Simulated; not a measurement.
# Electron bands of Zr₂CO₂ MXene bilayer

Zr₂CO₂ MXene bilayer; a = 3.313 Å in the plane. The plot shows bands computed with LDA (a plane-wave cutoff of 420 eV and 18 × 18 × 1 k-points). Zero is the top of the valence band.

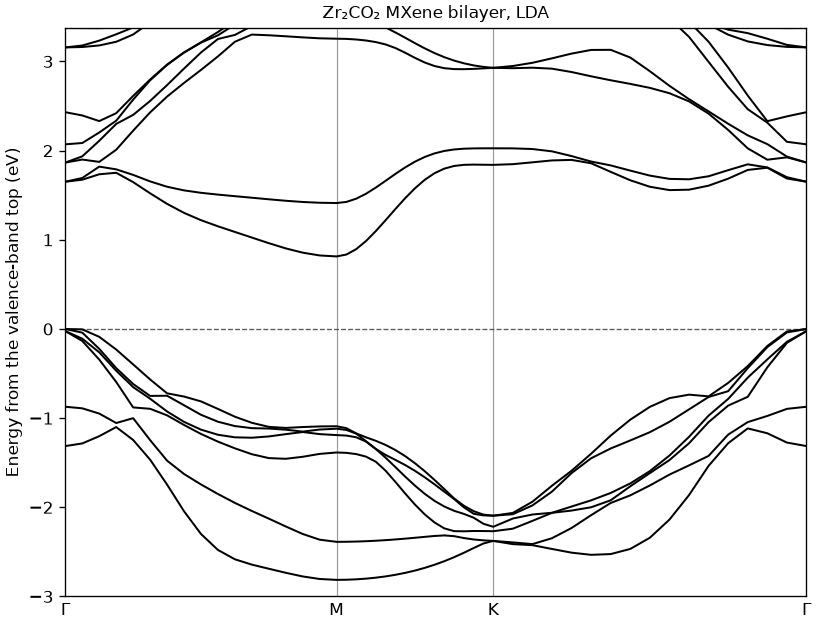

Along this path the valence-band top lies at Γ and the conduction-band bottom at M. The gap between them is 0.81 eV and indirect; the smallest vertical gap is 1.65 eV, at Γ. The uppermost set of filled bands, six in number, spans 2.8 eV on these lines. LDA as a rule gives too small a gap, so the measured one is probably larger.

Measured cost: 32 s on 4 threads of AMD EPYC 9R14 (Zen 4), shared host (SCF, bands and DOS, LDA, Zr2CO2, 10 atoms, k-mesh 18×18×1, cutoff 420 eV).
